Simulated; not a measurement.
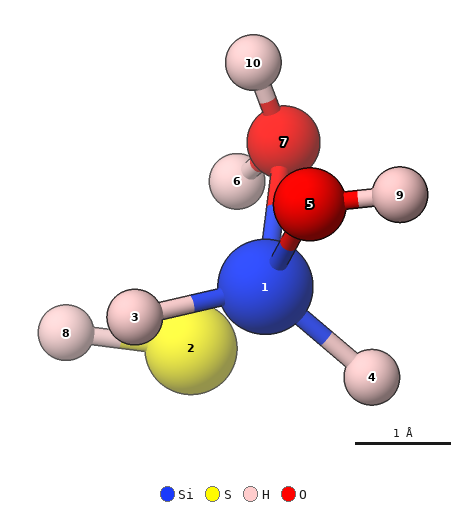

Figure 1. The starting structure (ball-and-stick view, seen at a tilt; atoms are numbered from 1 in the order of the input).

## Molecular dynamics of SiH$_{6}$SO$_{2}$ (part 1 of 4)

System: SiH$_{6}$SO$_{2}$.
Method: UKS PBE0-D4/def2-SVP.

It belongs to a series of runs on one base structure; here: dynamics from the highest image of the converged band. Figures and captions count atoms from 1; the log counts them from 0 in places.

What the program printed:
```
Engine: dft, x86_64-unknown-linux-gnu
Functional definition: PBE0
  parameter a = 0.25
  parameter kappa = 0.804
  parameter beta = 0.06672455060314922
  exchange = (1 - a)*pbe_x(kappa = kappa, mu = beta*pi^2/3) + a*exact_x
  correlation = pbe_c(beta = beta)
956 factors; integrals over basis functions are off by at most 5.1e-4 eV
mean field evaluation 1: about -22879.5178 eV, gradient 4.0e1 eV
mean field evaluation 2: about -22872.8766 eV, gradient 5.9e1 eV
mean field evaluation 4: about -22885.1017 eV, gradient 2.0e0 eV
mean field evaluation 8: about -22885.1156 eV, gradient 3.1e-2 eV
mean field -22885.11561669 eV, -841.0124868249 hartree, gradient 7.7e-6 eV, S^2 0.000000; 0 other end points of the search recorded, 0 dependent functions left out
the calculation of the forces begins
reference -22885.11564026 eV, -841.0124876911 hartree; 26, 26 occupied and 68, 68 virtual orbitals, 956 factors
md step     0: t =     0.00 fs  T =   300.0 K  F+E_penalty+E_count = -22885.28484279 eV  E_kin = 0.310224 eV  conserved = -22884.97461880 eV  (27 SCF iters)
these checks for a lower state are left out or cut short: starts, cluster_reference, orbital_swaps, neighbouring_geometries, increment
956 factors; integrals over basis functions are off by at most 5.0e-4 eV
mean field evaluation 16: about -22885.1084 eV, gradient 8.1e-1 eV
mean field -22885.10968193 eV, -841.0122687263 hartree, gradient 4.3e-5 eV, S^2 0.000000; 0 other end points of the search recorded, 0 dependent functions left out
the calculation of the forces begins
reference -22885.10970560 eV, -841.0122695963 hartree; 26, 26 occupied and 68, 68 virtual orbitals, 956 factors
md step     1: t =     0.50 fs  T =   294.2 K  F+E_penalty+E_count = -22885.27876813 eV  E_kin = 0.304262 eV  conserved = -22884.97450652 eV  (26 SCF iters, 3 dispersion substeps)
[... from here on the SCF iterations and repeated set-up lines of each step are left out, up to the last step ...]
md step     2: t =     1.00 fs  T =   278.8 K  F+E_penalty+E_count = -22885.26249351 eV  E_kin = 0.288288 eV  conserved = -22884.97420540 eV  (26 SCF iters, 3 dispersion substeps)
md step     3: t =     1.50 fs  T =   258.1 K  F+E_penalty+E_count = -22885.24074263 eV  E_kin = 0.266923 eV  conserved = -22884.97381997 eV  (26 SCF iters, 3 dispersion substeps)
md step     4: t =     2.00 fs  T =   238.0 K  F+E_penalty+E_count = -22885.21955205 eV  E_kin = 0.246075 eV  conserved = -22884.97347728 eV  (26 SCF iters, 3 dispersion substeps)
md step     5: t =     2.50 fs  T =   223.4 K  F+E_penalty+E_count = -22885.20426914 eV  E_kin = 0.230980 eV  conserved = -22884.97328922 eV  (25 SCF iters, 3 dispersion substeps)
md step     6: t =     3.00 fs  T =   217.1 K  F+E_penalty+E_count = -22885.19781175 eV  E_kin = 0.224498 eV  conserved = -22884.97331383 eV  (26 SCF iters, 3 dispersion substeps)
md step     7: t =     3.50 fs  T =   218.8 K  F+E_penalty+E_count = -22885.19978772 eV  E_kin = 0.226259 eV  conserved = -22884.97352899 eV  (26 SCF iters, 3 dispersion substeps)
md step     8: t =     4.00 fs  T =   225.3 K  F+E_penalty+E_count = -22885.20686214 eV  E_kin = 0.233026 eV  conserved = -22884.97383565 eV  (27 SCF iters, 3 dispersion substeps)
md step     9: t =     4.50 fs  T =   232.3 K  F+E_penalty+E_count = -22885.21429765 eV  E_kin = 0.240198 eV  conserved = -22884.97409951 eV  (27 SCF iters, 3 dispersion substeps)
md step    10: t =     5.00 fs  T =   235.8 K  F+E_penalty+E_count = -22885.21801793 eV  E_kin = 0.243801 eV  conserved = -22884.97421718 eV  (27 SCF iters, 3 dispersion substeps)
md step    11: t =     5.50 fs  T =   234.0 K  F+E_penalty+E_count = -22885.21617700 eV  E_kin = 0.242002 eV  conserved = -22884.97417539 eV  (27 SCF iters, 3 dispersion substeps)
md step    12: t =     6.00 fs  T =   227.5 K  F+E_penalty+E_count = -22885.20936120 eV  E_kin = 0.235303 eV  conserved = -22884.97405850 eV  (27 SCF iters, 3 dispersion substeps)
md step    13: t =     6.50 fs  T =   217.9 K  F+E_penalty+E_count = -22885.19934532 eV  E_kin = 0.225364 eV  conserved = -22884.97398083 eV  (27 SCF iters, 3 dispersion substeps)
md step    14: t =     7.00 fs  T =   206.4 K  F+E_penalty+E_count = -22885.18740884 eV  E_kin = 0.213419 eV  conserved = -22884.97398991 eV  (27 SCF iters, 3 dispersion substeps)
md step    15: t =     7.50 fs  T =   193.0 K  F+E_penalty+E_count = -22885.17364120 eV  E_kin = 0.199619 eV  conserved = -22884.97402252 eV  (27 SCF iters, 3 dispersion substeps)
md step    16: t =     8.00 fs  T =   177.8 K  F+E_penalty+E_count = -22885.15783242 eV  E_kin = 0.183864 eV  conserved = -22884.97396850 eV  (27 SCF iters, 3 dispersion substeps)
md step    17: t =     8.50 fs  T =   161.8 K  F+E_penalty+E_count = -22885.14104894 eV  E_kin = 0.167272 eV  conserved = -22884.97377697 eV  (26 SCF iters, 3 dispersion substeps)
md step    18: t =     9.00 fs  T =   147.8 K  F+E_penalty+E_count = -22885.12634532 eV  E_kin = 0.152833 eV  conserved = -22884.97351273 eV  (26 SCF iters, 3 dispersion substeps)
md step    19: t =     9.50 fs  T =   139.7 K  F+E_penalty+E_count = -22885.11779463 eV  E_kin = 0.144479 eV  conserved = -22884.97331567 eV  (26 SCF iters, 3 dispersion substeps)
md step    20: t =    10.00 fs  T =   140.3 K  F+E_penalty+E_count = -22885.11840575 eV  E_kin = 0.145099 eV  conserved = -22884.97330644 eV  (28 SCF iters, 3 dispersion substeps)
md step    21: t =    10.50 fs  T =   149.7 K  F+E_penalty+E_count = -22885.12831382 eV  E_kin = 0.154803 eV  conserved = -22884.97351080 eV  (26 SCF iters, 3 dispersion substeps)
md step    22: t =    11.00 fs  T =   164.9 K  F+E_penalty+E_count = -22885.14435359 eV  E_kin = 0.170495 eV  conserved = -22884.97385870 eV  (26 SCF iters, 3 dispersion substeps)
md step    23: t =    11.50 fs  T =   180.7 K  F+E_penalty+E_count = -22885.16110544 eV  E_kin = 0.186875 eV  conserved = -22884.97423077 eV  (26 SCF iters, 3 dispersion substeps)
md step    24: t =    12.00 fs  T =   191.7 K  F+E_penalty+E_count = -22885.17273665 eV  E_kin = 0.198226 eV  conserved = -22884.97451110 eV  (26 SCF iters, 3 dispersion substeps)
md step    25: t =    12.50 fs  T =   193.7 K  F+E_penalty+E_count = -22885.17486832 eV  E_kin = 0.200260 eV  conserved = -22884.97460800 eV  (25 SCF iters, 3 dispersion substeps)
md step    26: t =    13.00 fs  T =   185.3 K  F+E_penalty+E_count = -22885.16605397 eV  E_kin = 0.191586 eV  conserved = -22884.97446815 eV  (26 SCF iters, 3 dispersion substeps)
md step    27: t =    13.50 fs  T =   168.7 K  F+E_penalty+E_count = -22885.14859832 eV  E_kin = 0.174496 eV  conserved = -22884.97410264 eV  (26 SCF iters, 3 dispersion substeps)
md step    28: t =    14.00 fs  T =   149.6 K  F+E_penalty+E_count = -22885.12831134 eV  E_kin = 0.154695 eV  conserved = -22884.97361683 eV  (26 SCF iters, 3 dispersion substeps)
md step    29: t =    14.50 fs  T =   135.0 K  F+E_penalty+E_count = -22885.11279763 eV  E_kin = 0.139597 eV  conserved = -22884.97320052 eV  (26 SCF iters, 3 dispersion substeps)
md step    30: t =    15.00 fs  T =   131.0 K  F+E_penalty+E_count = -22885.10850590 eV  E_kin = 0.135459 eV  conserved = -22884.97304695 eV  (26 SCF iters, 3 dispersion substeps)
md step    31: t =    15.50 fs  T =   139.8 K  F+E_penalty+E_count = -22885.11779876 eV  E_kin = 0.144562 eV  conserved = -22884.97323683 eV  (26 SCF iters, 3 dispersion substeps)
md step    32: t =    16.00 fs  T =   158.7 K  F+E_penalty+E_count = -22885.13774370 eV  E_kin = 0.164058 eV  conserved = -22884.97368565 eV  (25 SCF iters, 3 dispersion substeps)
md step    33: t =    16.50 fs  T =   181.0 K  F+E_penalty+E_count = -22885.16139778 eV  E_kin = 0.187198 eV  conserved = -22884.97419988 eV  (25 SCF iters)
md step    34: t =    17.00 fs  T =   199.4 K  F+E_penalty+E_count = -22885.18077033 eV  E_kin = 0.206185 eV  conserved = -22884.97458556 eV  (26 SCF iters)
md step    35: t =    17.50 fs  T =   208.0 K  F+E_penalty+E_count = -22885.18985595 eV  E_kin = 0.215135 eV  conserved = -22884.97472115 eV  (26 SCF iters)
md step    36: t =    18.00 fs  T =   205.0 K  F+E_penalty+E_count = -22885.18658228 eV  E_kin = 0.212008 eV  conserved = -22884.97457428 eV  (26 SCF iters)
md step    37: t =    18.50 fs  T =   192.6 K  F+E_penalty+E_count = -22885.17332827 eV  E_kin = 0.199130 eV  conserved = -22884.97419845 eV  (26 SCF iters)
md step    38: t =    19.00 fs  T =   176.3 K  F+E_penalty+E_count = -22885.15602312 eV  E_kin = 0.182289 eV  conserved = -22884.97373435 eV  (26 SCF iters)
md step    39: t =    19.50 fs  T =   163.0 K  F+E_penalty+E_count = -22885.14188776 eV  E_kin = 0.168506 eV  conserved = -22884.97338195 eV  (27 SCF iters)
md step    40: t =    20.00 fs  T =   157.7 K  F+E_penalty+E_count = -22885.13634187 eV  E_kin = 0.163032 eV  conserved = -22884.97330943 eV  (26 SCF iters)
md step    41: t =    20.50 fs  T =   161.4 K  F+E_penalty+E_count = -22885.14048296 eV  E_kin = 0.166943 eV  conserved = -22884.97354022 eV  (26 SCF iters)
md step    42: t =    21.00 fs  T =   171.0 K  F+E_penalty+E_count = -22885.15077919 eV  E_kin = 0.176857 eV  conserved = -22884.97392190 eV  (28 SCF iters)
md step    43: t =    21.50 fs  T =   181.0 K  F+E_penalty+E_count = -22885.16136617 eV  E_kin = 0.187138 eV  conserved = -22884.97422800 eV  (26 SCF iters)
md step    44: t =    22.00 fs  T =   186.8 K  F+E_penalty+E_count = -22885.16745900 eV  E_kin = 0.193152 eV  conserved = -22884.97430721 eV  (26 SCF iters)
md step    45: t =    22.50 fs  T =   187.1 K  F+E_penalty+E_count = -22885.16767135 eV  E_kin = 0.193505 eV  conserved = -22884.97416682 eV  (26 SCF iters)
md step    46: t =    23.00 fs  T =   183.8 K  F+E_penalty+E_count = -22885.16396055 eV  E_kin = 0.190013 eV  conserved = -22884.97394765 eV  (26 SCF iters)
md step    47: t =    23.50 fs  T =   179.6 K  F+E_penalty+E_count = -22885.15955850 eV  E_kin = 0.185744 eV  conserved = -22884.97381430 eV  (25 SCF iters)
md step    48: t =    24.00 fs  T =   176.7 K  F+E_penalty+E_count = -22885.15651185 eV  E_kin = 0.182673 eV  conserved = -22884.97383933 eV  (26 SCF iters)
md step    49: t =    24.50 fs  T =   174.6 K  F+E_penalty+E_count = -22885.15456149 eV  E_kin = 0.180596 eV  conserved = -22884.97396515 eV  (26 SCF iters)
md step    50: t =    25.00 fs  T =   172.0 K  F+E_penalty+E_count = -22885.15194174 eV  E_kin = 0.177872 eV  conserved = -22884.97406990 eV  (26 SCF iters)
md step    51: t =    25.50 fs  T =   167.4 K  F+E_penalty+E_count = -22885.14717001 eV  E_kin = 0.173104 eV  conserved = -22884.97406648 eV  (25 SCF iters)
md step    52: t =    26.00 fs  T =   160.9 K  F+E_penalty+E_count = -22885.14034513 eV  E_kin = 0.166384 eV  conserved = -22884.97396104 eV  (26 SCF iters)
md step    53: t =    26.50 fs  T =   154.0 K  F+E_penalty+E_count = -22885.13310950 eV  E_kin = 0.159280 eV  conserved = -22884.97382941 eV  (26 SCF iters)
md step    54: t =    27.00 fs  T =   148.7 K  F+E_penalty+E_count = -22885.12754861 eV  E_kin = 0.153794 eV  conserved = -22884.97375477 eV  (26 SCF iters)
md step    55: t =    27.50 fs  T =   146.2 K  F+E_penalty+E_count = -22885.12495681 eV  E_kin = 0.151188 eV  conserved = -22884.97376909 eV  (25 SCF iters)
md step    56: t =    28.00 fs  T =   146.5 K  F+E_penalty+E_count = -22885.12534969 eV  E_kin = 0.151515 eV  conserved = -22884.97383461 eV  (26 SCF iters)
md step    57: t =    28.50 fs  T =   149.0 K  F+E_penalty+E_count = -22885.12794858 eV  E_kin = 0.154056 eV  conserved = -22884.97389212 eV  (25 SCF iters)
md step    58: t =    29.00 fs  T =   152.8 K  F+E_penalty+E_count = -22885.13197818 eV  E_kin = 0.158051 eV  conserved = -22884.97392739 eV  (26 SCF iters)
md step    59: t =    29.50 fs  T =   157.5 K  F+E_penalty+E_count = -22885.13684821 eV  E_kin = 0.162864 eV  conserved = -22884.97398415 eV  (26 SCF iters)
md step    60: t =    30.00 fs  T =   162.0 K  F+E_penalty+E_count = -22885.14157345 eV  E_kin = 0.167481 eV  conserved = -22884.97409260 eV  (26 SCF iters)
md step    61: t =    30.50 fs  T =   164.6 K  F+E_penalty+E_count = -22885.14442215 eV  E_kin = 0.170220 eV  conserved = -22884.97420178 eV  (26 SCF iters)
md step    62: t =    31.00 fs  T =   163.9 K  F+E_penalty+E_count = -22885.14368951 eV  E_kin = 0.169471 eV  conserved = -22884.97421861 eV  (26 SCF iters)
md step    63: t =    31.50 fs  T =   159.5 K  F+E_penalty+E_count = -22885.13901801 eV  E_kin = 0.164902 eV  conserved = -22884.97411553 eV  (26 SCF iters)
md step    64: t =    32.00 fs  T =   152.6 K  F+E_penalty+E_count = -22885.13179437 eV  E_kin = 0.157833 eV  conserved = -22884.97396112 eV  (28 SCF iters)
md step    65: t =    32.50 fs  T =   145.4 K  F+E_penalty+E_count = -22885.12419729 eV  E_kin = 0.150358 eV  conserved = -22884.97383902 eV  (26 SCF iters)
md step    66: t =    33.00 fs  T =   139.5 K  F+E_penalty+E_count = -22885.11800654 eV  E_kin = 0.144239 eV  conserved = -22884.97376733 eV  (26 SCF iters)
md step    67: t =    33.50 fs  T =   136.0 K  F+E_penalty+E_count = -22885.11431426 eV  E_kin = 0.140606 eV  conserved = -22884.97370793 eV  (26 SCF iters)
md step    68: t =    34.00 fs  T =   135.8 K  F+E_penalty+E_count = -22885.11403146 eV  E_kin = 0.140397 eV  conserved = -22884.97363430 eV  (26 SCF iters)
md step    69: t =    34.50 fs  T =   139.9 K  F+E_penalty+E_count = -22885.11824899 eV  E_kin = 0.144677 eV  conserved = -22884.97357211 eV  (27 SCF iters)
md step    70: t =    35.00 fs  T =   149.2 K  F+E_penalty+E_count = -22885.12785033 eV  E_kin = 0.154266 eV  conserved = -22884.97358395 eV  (27 SCF iters)
md step    71: t =    35.50 fs  T =   163.3 K  F+E_penalty+E_count = -22885.14257829 eV  E_kin = 0.168854 eV  conserved = -22884.97372474 eV  (25 SCF iters)
md step    72: t =    36.00 fs  T =   180.1 K  F+E_penalty+E_count = -22885.16022630 eV  E_kin = 0.186227 eV  conserved = -22884.97399925 eV  (26 SCF iters)
md step    73: t =    36.50 fs  T =   195.6 K  F+E_penalty+E_count = -22885.17660805 eV  E_kin = 0.202269 eV  conserved = -22884.97433916 eV  (27 SCF iters)
md step    74: t =    37.00 fs  T =   205.1 K  F+E_penalty+E_count = -22885.18665485 eV  E_kin = 0.212045 eV  conserved = -22884.97461002 eV  (27 SCF iters)
md step    75: t =    37.50 fs  T =   204.9 K  F+E_penalty+E_count = -22885.18650588 eV  E_kin = 0.211849 eV  conserved = -22884.97465720 eV  (27 SCF iters)
md step    76: t =    38.00 fs  T =   194.8 K  F+E_penalty+E_count = -22885.17582175 eV  E_kin = 0.201424 eV  conserved = -22884.97439726 eV  (26 SCF iters)
md step    77: t =    38.50 fs  T =   179.0 K  F+E_penalty+E_count = -22885.15895467 eV  E_kin = 0.185054 eV  conserved = -22884.97390110 eV  (27 SCF iters)
md step    78: t =    39.00 fs  T =   164.7 K  F+E_penalty+E_count = -22885.14375151 eV  E_kin = 0.170354 eV  conserved = -22884.97339777 eV  (26 SCF iters)
md step    79: t =    39.50 fs  T =   159.5 K  F+E_penalty+E_count = -22885.13805478 eV  E_kin = 0.164908 eV  conserved = -22884.97314653 eV  (25 SCF iters)
md step    80: t =    40.00 fs  T =   166.8 K  F+E_penalty+E_count = -22885.14578296 eV  E_kin = 0.172509 eV  conserved = -22884.97327389 eV  (25 SCF iters)
md step    81: t =    40.50 fs  T =   185.0 K  F+E_penalty+E_count = -22885.16498679 eV  E_kin = 0.191280 eV  conserved = -22884.97370713 eV  (26 SCF iters)
md step    82: t =    41.00 fs  T =   207.6 K  F+E_penalty+E_count = -22885.18890996 eV  E_kin = 0.214674 eV  conserved = -22884.97423555 eV  (26 SCF iters)
md step    83: t =    41.50 fs  T =   226.8 K  F+E_penalty+E_count = -22885.20919809 eV  E_kin = 0.234568 eV  conserved = -22884.97462990 eV  (25 SCF iters)
md step    84: t =    42.00 fs  T =   236.7 K  F+E_penalty+E_count = -22885.21946688 eV  E_kin = 0.244722 eV  conserved = -22884.97474508 eV  (26 SCF iters)
md step    85: t =    42.50 fs  T =   235.0 K  F+E_penalty+E_count = -22885.21762353 eV  E_kin = 0.243057 eV  conserved = -22884.97456669 eV  (26 SCF iters)
md step    86: t =    43.00 fs  T =   224.3 K  F+E_penalty+E_count = -22885.20617735 eV  E_kin = 0.231984 eV  conserved = -22884.97419378 eV  (28 SCF iters)
md step    87: t =    43.50 fs  T =   209.8 K  F+E_penalty+E_count = -22885.19076615 eV  E_kin = 0.216987 eV  conserved = -22884.97377946 eV  (26 SCF iters)
md step    88: t =    44.00 fs  T =   197.6 K  F+E_penalty+E_count = -22885.17777136 eV  E_kin = 0.204300 eV  conserved = -22884.97347090 eV  (27 SCF iters)
md step    89: t =    44.50 fs  T =   192.1 K  F+E_penalty+E_count = -22885.17197404 eV  E_kin = 0.198604 eV  conserved = -22884.97337000 eV  (26 SCF iters)
md step    90: t =    45.00 fs  T =   194.8 K  F+E_penalty+E_count = -22885.17493845 eV  E_kin = 0.201433 eV  conserved = -22884.97350585 eV  (27 SCF iters)
md step    91: t =    45.50 fs  T =   203.8 K  F+E_penalty+E_count = -22885.18454653 eV  E_kin = 0.210719 eV  conserved = -22884.97382734 eV  (27 SCF iters)
md step    92: t =    46.00 fs  T =   214.4 K  F+E_penalty+E_count = -22885.19585959 eV  E_kin = 0.221660 eV  conserved = -22884.97419992 eV  (27 SCF iters)
md step    93: t =    46.50 fs  T =   221.3 K  F+E_penalty+E_count = -22885.20325383 eV  E_kin = 0.228812 eV  conserved = -22884.97444197 eV  (27 SCF iters)
md step    94: t =    47.00 fs  T =   221.3 K  F+E_penalty+E_count = -22885.20322613 eV  E_kin = 0.228819 eV  conserved = -22884.97440673 eV  (27 SCF iters)
md step    95: t =    47.50 fs  T =   215.1 K  F+E_penalty+E_count = -22885.19655256 eV  E_kin = 0.222457 eV  conserved = -22884.97409545 eV  (26 SCF iters)
md step    96: t =    48.00 fs  T =   207.4 K  F+E_penalty+E_count = -22885.18814309 eV  E_kin = 0.214436 eV  conserved = -22884.97370725 eV  (26 SCF iters)
md step    97: t =    48.50 fs  T =   203.5 K  F+E_penalty+E_count = -22885.18397049 eV  E_kin = 0.210442 eV  conserved = -22884.97352896 eV  (25 SCF iters, 3 dispersion substeps)
md step    98: t =    49.00 fs  T =   206.1 K  F+E_penalty+E_count = -22885.18679160 eV  E_kin = 0.213082 eV  conserved = -22884.97370938 eV  (25 SCF iters, 3 dispersion substeps)
md step    99: t =    49.50 fs  T =   212.6 K  F+E_penalty+E_count = -22885.19394643 eV  E_kin = 0.219818 eV  conserved = -22884.97412814 eV  (25 SCF iters, 3 dispersion substeps)
md step   100: t =    50.00 fs  T =   217.2 K  F+E_penalty+E_count = -22885.19911594 eV  E_kin = 0.224618 eV  conserved = -22884.97449770 eV  (25 SCF iters, 3 dispersion substeps)
md step   101: t =    50.50 fs  T =   214.7 K  F+E_penalty+E_count = -22885.19659603 eV  E_kin = 0.222009 eV  conserved = -22884.97458667 eV  (25 SCF iters, 3 dispersion substeps)
md step   102: t =    51.00 fs  T =   203.6 K  F+E_penalty+E_count = -22885.18484464 eV  E_kin = 0.210488 eV  conserved = -22884.97435673 eV  (25 SCF iters, 3 dispersion substeps)
md step   103: t =    51.50 fs  T =   186.9 K  F+E_penalty+E_count = -22885.16719417 eV  E_kin = 0.193252 eV  conserved = -22884.97394197 eV  (25 SCF iters, 3 dispersion substeps)
md step   104: t =    52.00 fs  T =   170.6 K  F+E_penalty+E_count = -22885.14991617 eV  E_kin = 0.176376 eV  conserved = -22884.97353978 eV  (25 SCF iters, 3 dispersion substeps)
md step   105: t =    52.50 fs  T =   160.4 K  F+E_penalty+E_count = -22885.13921086 eV  E_kin = 0.165901 eV  conserved = -22884.97330975 eV  (26 SCF iters, 3 dispersion substeps)
md step   106: t =    53.00 fs  T =   159.9 K  F+E_penalty+E_count = -22885.13868253 eV  E_kin = 0.165358 eV  conserved = -22884.97332477 eV  (26 SCF iters, 3 dispersion substeps)
md step   107: t =    53.50 fs  T =   168.8 K  F+E_penalty+E_count = -22885.14811217 eV  E_kin = 0.174539 eV  conserved = -22884.97357349 eV  (25 SCF iters, 3 dispersion substeps)
md step   108: t =    54.00 fs  T =   183.4 K  F+E_penalty+E_count = -22885.16358468 eV  E_kin = 0.189606 eV  conserved = -22884.97397902 eV  (28 SCF iters, 3 dispersion substeps)
md step   109: t =    54.50 fs  T =   197.6 K  F+E_penalty+E_count = -22885.17870324 eV  E_kin = 0.204285 eV  conserved = -22884.97441799 eV  (26 SCF iters, 3 dispersion substeps)
md step   110: t =    55.00 fs  T =   204.9 K  F+E_penalty+E_count = -22885.18661413 eV  E_kin = 0.211883 eV  conserved = -22884.97473124 eV  (25 SCF iters, 3 dispersion substeps)
md step   111: t =    55.50 fs  T =   201.0 K  F+E_penalty+E_count = -22885.18256912 eV  E_kin = 0.207809 eV  conserved = -22884.97476023 eV  (26 SCF iters, 3 dispersion substeps)
```

Run time: the PBE0-D4/def2-SVP dynamics run behind this (10 atoms in its input) took 7 min of wall time on 2 threads of Intel Xeon Platinum 8488C (Sapphire Rapids), with a peak memory of 0.28 GiB. Launch command: `dft run input.yaml --threads 2 --pin off --max-ram 3072MiB --backend cpu --events-out ev --progress --plain --runs-dir out`. The host was shared with other jobs. The program was a development build.
